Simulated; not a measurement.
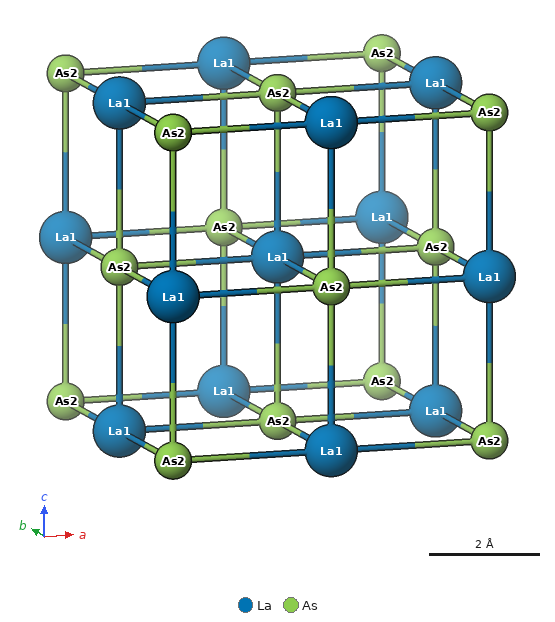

**Figure 1.** The structure (ball-and-stick view of the cell 4 times as large as that of the calculation, set on its symmetry axes, seen slightly off an axis; atoms are numbered from 1 in the order of the input).

## Single-point calculation of LaAs

- system: LaAs (2 atoms in the cell)
- method: DFT PBEsol, scalar-relativistic, plane waves, PAW, no spin polarisation

It belongs to a series of runs on one base structure; here: states of the whole zone by energy, transport at constant relaxation time. Figures and captions count atoms from 1; the log counts them from 0 in places.

**Log**
```
Engine: dft, x86_64-unknown-linux-gnu
Pseudopotentials: kind: paw
Pseudopotential: La, paw, valence charge 11, recommended cutoff 420 eV (normal), La.paw
Pseudopotential: As, paw, valence charge 15, recommended cutoff 420 eV (normal), As.paw
Functional definition: PBEsol
  exchange = pbesol_x
  correlation = pbesol_c
Crystal: 2 atoms, lattice volume = 57.446 Å³
Basis set: ecut = 420 eV, 1139 PW (Γ), exchange–correlation on 60×60×60 points (8 copies of the dense FFT grid, shifted against one another)
Bands: 17, of which v1, the nominal top of the filled ones, is band 13 counted from 1 (12 counted from 0)
Symmetry: 48 space group operations
Space group: Fm-3m (ITA 225), of the structure as read, at distance tolerance 3.9e-5 Å
k-points: 47 of 1000
Non-local potential: La, projectors of the file, l = 0: 3, l = 1: 2, l = 2: 2, l = 3: 3
Non-local potential: As, projectors of the file, l = 0: 2, l = 1: 2, l = 2: 3, l = 3: 1
PAW form: soft (Blöchl's): semilocal exchange-correlation on the pseudo side does not see the compensation charge
PAW frozen core: La, regenerated for the run's functional, and the local potential with it (the file was generated under x = pbe(κ = 0.804, μ = 0.2195149727645171), c = pbe(β = 0.06672455060314922))
PAW frozen core: As, regenerated for the run's functional, and the local potential with it (the file was generated under x = pbe(κ = 0.804, μ = 0.2195149727645171), c = pbe(β = 0.06672455060314922))
PAW one-centre angular grid: La, 590 points (default); XC on 64 Gauss nodes
PAW one-centre angular grid: As, 590 points (default); XC on 64 Gauss nodes
Initial density: superposition of atomic densities (neutral atoms: chi_scale 0, normalization atom), corrected by the library's trained network
Initial wavefunctions: pseudopotential atomic-orbital guess
Functional: x = pbesol(κ = 0.804, μ = 0.12345679012345678), c = pbesol(β = 0.046)
SCF iter   1: F=—  HF=-10977.372404 eV  |F-HF|=—  |Δ(HF+E_count)|=         —  Δρ=1.96e-3  dr2=3.08e-3  ethr=1.77e-3  ⟨swp⟩=4.1  Hψ=3261  notcnv=0
preconditioner: auto → none  [insulator: Δε(μ)=0.172 eV  Ē_g=10.966 eV  σ=0.050 eV  W_gap=0.52  n_scr=14 (ndim 8)  ℏωp=18.3 eV  f_vac=0.000  D(μ)=0.30/eV (n_scr^D=0)  ε∞_Penn≈3.8]
SCF iter   2: F=—  HF=-10977.370909 eV  |F-HF|=—  |Δ(HF+E_count)|=   1.49e-3  Δρ=8.30e-4  dr2=2.28e-4  ethr=1.18e-5  ⟨swp⟩=2.0  Hψ=1974  notcnv=0
SCF iter   3: F=—  HF=-10977.370942 eV  |F-HF|=—  |Δ(HF+E_count)|=   3.27e-5  Δρ=4.29e-4  dr2=8.02e-5  ethr=8.77e-7  ⟨swp⟩=2.5  Hψ=1363  notcnv=0
SCF iter   4: F=—  HF=-10977.370953 eV  |F-HF|=—  |Δ(HF+E_count)|=   1.08e-5  Δρ=1.48e-4  dr2=8.19e-6  ethr=3.09e-7  ⟨swp⟩=2.0  Hψ=986  notcnv=0
iter 5 did not close the SCF: its close was put off for the readings that it lacked (scf_convergence_deferred on its scf_iter line)
SCF iter   5: F=-10977.370954 eV  HF=-10977.370954 eV  |F-HF|=3.64e-8  |Δ(HF+E_count)|=   1.20e-6  Δρ=1.49e-5  dr2=4.83e-8  ethr=3.15e-8  ⟨swp⟩=2.0  Hψ=986  notcnv=0
SCF iter   6: F=-10977.370954 eV  HF=-10977.370954 eV  |F-HF|=8.86e-10  |Δ(HF+E_count)|=   3.52e-8  Δρ=2.70e-6  dr2=2.19e-9  ethr=1.86e-10  ⟨swp⟩=2.9  Hψ=2922  notcnv=0
SCF 1 converged in 6 iterations: F = -10977.370954 eV  dr2 = 2.19e-9
  greatest PAW one-centre occupation: 0.999 electrons in one spin orbital (limit 2), on the As atom at site 1 (counted from 0), in its partial waves of l = 2
NSCF: frozen V_eff on 8 k-points
SCF converged after 6 iterations
Free energy (F): -10977.370954 eV
Harris-Foulkes:  -10977.370954 eV  (|F-HF|=8.86e-10)
Internal energy: -10977.370532 eV  (E = F + TS)
E sigma→0 (E₀):  -10977.370743 eV
Entropy (-TS):   -0.000422 eV (-0.211 meV/atom)
Fermi energy:    9.938744 eV
--- Per-component energies (eV) ---
  E_band       = -265.414223
  E_kinetic    = 295.705234
  E_local      = -2223.650454  (includes V_loc(G=0)·N_el)
  E_nonlocal   = -571.131165
  E_hartree    = 1147.625903
  E_xc         = -217.573128
  E_vxc        = -227.175520  (∫ρ·V_xc dr)
  E_paw        = -7122.026731  (= ΣΔE_a)
  E_vpaw       = 165.584891  (= ΣTr[D̂ρ^β])
  E_aug_tail   = 0.000010  (compensation charges beyond the density's cutoff)
  E_ewald      = -2287.456139
  E_core_change = 1.135938  (= ΣΔE_core)
  E_smearing   = -0.000422  (= −TS)
  E_closure    = 0.000000  (closes the sum)
  Σ components = -10977.370954   (vs F -10977.370954, Δ=0.00e0)
--- Forces (eV/Å), atoms counted from 1 ---
  atom   1  La     0.00000000    -0.00000000    -0.00000000
  atom   2  As    -0.00000000    -0.00000000     0.00000000
  max |Σ_I F_I| component: 1.06e-29 eV/Å
--- Stress (GPa, compression-positive) ---
       -0.517754      -0.000000      -0.000000
        0.000000      -0.517754       0.000000
       -0.000000       0.000000      -0.517754
  P = ⅓ Tr σ = -0.5178 GPa (-5.178 kbar)
--- Band table (eV; the first three rows and the last of 47) ---
  k-point 0: bands = ["-24.0228", "-24.0228", "-24.0108", "-24.0108", "-24.0108", "-21.9729", "-5.5143", "-5.5143", "-5.5143", "0.0751", "10.1017", "10.1017", "10.1017", "11.6169", "11.6169", "11.6169", "12.3673"]
  k-point 1: bands = ["-24.0228", "-24.0228", "-24.0108", "-24.0108", "-24.0108", "-21.9690", "-5.5846", "-5.5176", "-5.5176", "0.2032", "9.5641", "9.7887", "9.7887", "11.6114", "11.7497", "11.7497", "12.5088"]
  k-point 2: bands = ["-24.0229", "-24.0229", "-24.0108", "-24.0107", "-24.0107", "-21.9588", "-5.7582", "-5.5263", "-5.5263", "0.5374", "8.5736", "9.2097", "9.2097", "11.6428", "12.0509", "12.0509", "12.6976"]
  k-point 46: bands = ["-24.0269", "-24.0227", "-24.0107", "-24.0104", "-24.0101", "-21.9136", "-5.8659", "-5.7834", "-5.7402", "0.7773", "8.3530", "8.8247", "8.9052", "11.6364", "12.3255", "12.6740", "12.7004"]
```

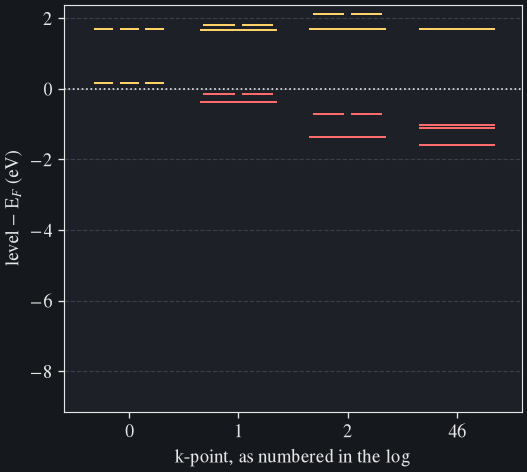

**Figure 2.** Kohn–Sham levels near the Fermi level (dotted) at the few k-points that the log prints; levels within 0.02 eV of each other stand side by side. The system is metallic on the full mesh.

The run was set up as follows.

**Input file**
```yaml
crystal:
  lattice:
    - [0.0, 3.0624999861, 3.0624999861]
    - [3.0624999861, 0.0, 3.0624999861]
    - [3.0624999861, 3.0624999861, 0.0]
  atoms:
    - { symbol: La, position: [0.5, 0.5, 0.5] }
    - { symbol: As, position: [0.0, 0.0, 0.0] }
basis:
  ecutwfc: 420
  ecutrho_ratio: 4
kpoints:
  mp_grid: { grid: [10, 10, 10] }
hamiltonian:
  xc: pbesol
scf:
  occupations: { method: gaussian, width: 0.05 }
output:
  forces: true
  stress: true
  eigenvalues: true
  states_by_energy: { minimum_broadening: 0.025 }
```

Run as:
```bash
dft run input.yaml --threads 4 --pin off --max-ram 9216MiB --backend cpu --events-out ev --progress --plain --runs-dir out
```

**Key numbers**

- outcome: converged
- space group (tolerance 0.01 Å): Fm-3m (225)
- electrons treated: 26
- free energy: −10977.3710 eV
- Fermi energy: 9.939 eV
- gap on the k-point mesh: none (metallic)
- pressure: −0.52 GPa
- largest force (length of the vector): under 0.001 eV/Å
- hardware: 4 threads of Intel Xeon @ 2.50GHz (Skylake/Cascade Lake), 32 GiB of memory available, shared host
- wall time: 62 s (CPU time 3.6 min)
- peak memory: 1.1 GiB
